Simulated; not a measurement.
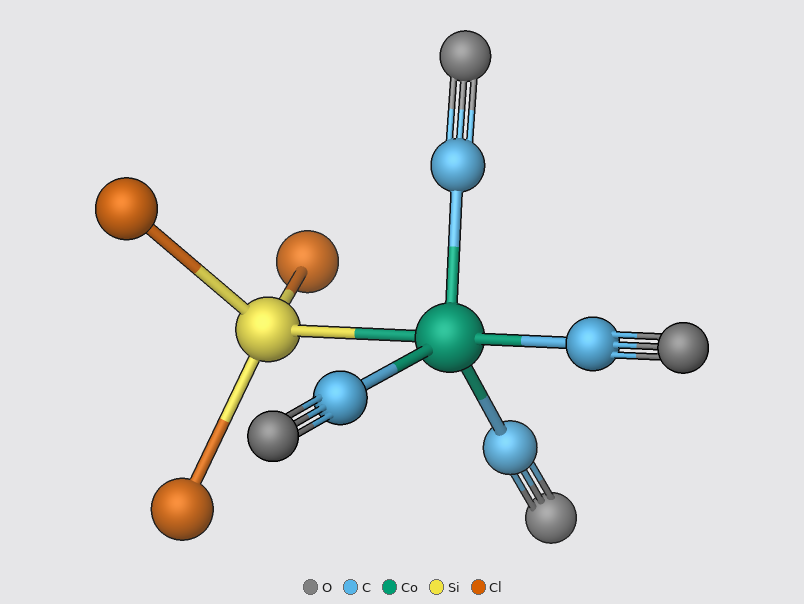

Charge 0, singlet. The geometry was computed by an optimisation with PBE0-D4/def2-TZVP.

**What is the molecular formula?**

C₄Cl₃CoO₄Si, 13 atoms: 4 carbon, 3 chlorine, 1 cobalt, 4 oxygen and 1 silicon.

**Write the SMILES.**

[O+]#[C][Co-4]([C]#[O+])([C]#[O+])([C]#[O+])[Si](Cl)(Cl)Cl

More results for the same structure follow; atom numbers are the same in all pictures, views and colours differ.

## Symmetry

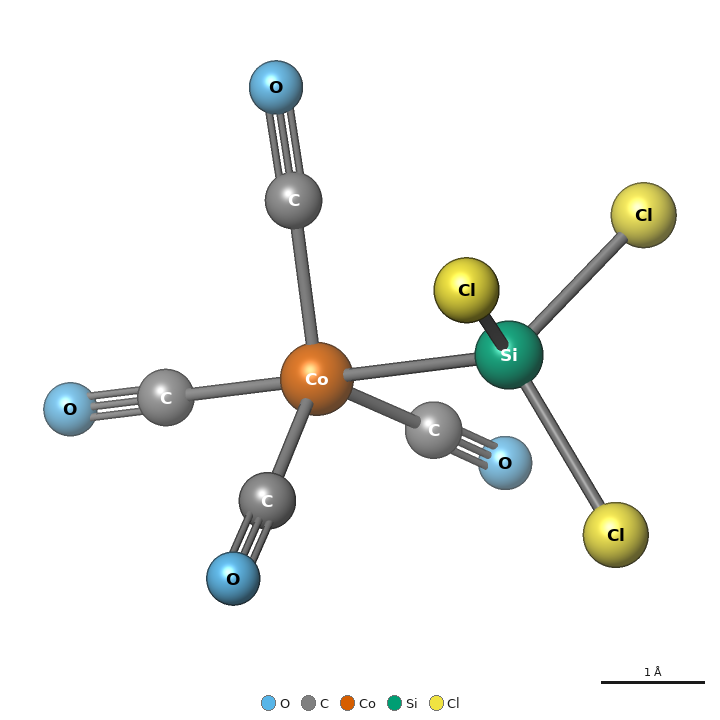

Depth is shown by fading: the farther an atom, the more it takes the colour of the background. Masses are those of the most abundant isotopes; constants are for the rigid equilibrium geometry.

**What kind of rotor is it, and what are its rotational constants in GHz?**

A prolate symmetric top (C3v): A = 0.563, B = C = 0.364 GHz.

## Electronic properties

Method: RKS revPBE-D4/def2-TZVPP.

**What is the dispersion correction?**

−171.1 kJ/mol.

**What is the HOMO energy (Kohn–Sham orbital)?**

−6.74 eV.

**Give the LUMO energy (Kohn–Sham orbital) at this level.**

−2.81 eV.

## Vibrations

Harmonic vibrations computed with RKS PBE0-D4/def2-TZVP at a stationary point of the same level.

**How many vibrational modes are there, and where do they lie?**

33 modes: 40, 51, 51, 87, 87, 95, 95, 106, 132, 132, 177, 197, 197, 306, 369, 387, 387, 433, 471, 491, 491, 515, 521, 521, 577, 577, 578, 598, 598, 2149, 2149, 2166, 2218 cm⁻¹.

## Charges

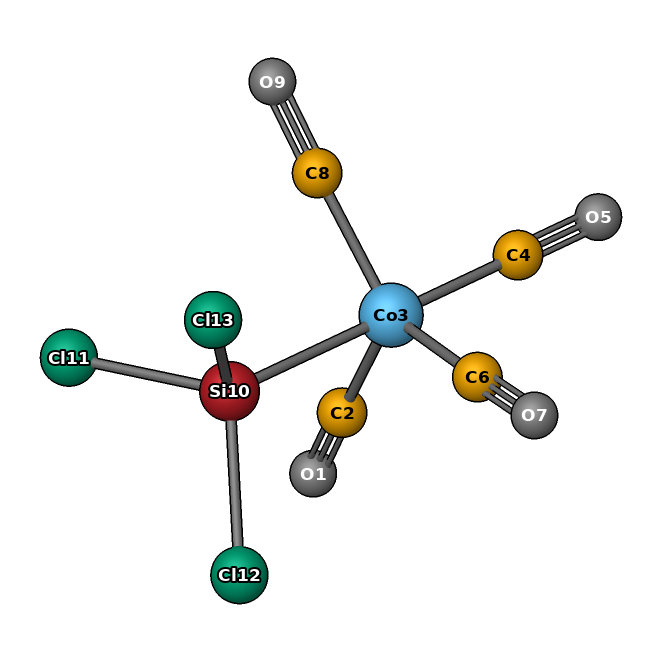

The questions are on Mulliken charges. Properties computed with RKS r2SCAN-D4/def2-TZVPP.

List the Mulliken charges.

```csv
atom,value (e)
O1,−0.04
C2,0.11
Co3,−0.27
C4,0.12
O5,−0.04
C6,0.11
O7,−0.04
C8,0.11
O9,−0.04
Si10,0.60
Cl11,−0.20
Cl12,−0.20
Cl13,−0.20
```

Mulliken values depend strongly on the basis set and can even reverse the polarity of a bond.

Wall times with 13 atoms in the input: revPBE-D4/def2-TZVPP single point, 40 s; r2SCAN-D4/def2-TZVPP single point, 40 s; PBE0-D4/def2-TZVP relaxation, 2.6 min; PBE0-D4/def2-TZVP vibrational analysis, 5.9 min. They ran on one NVIDIA H100 GPU, with 4 threads (processor not recorded). Each time covers all that its run computed. Some GPUs were shared, so the times are rough. The program was a development build.
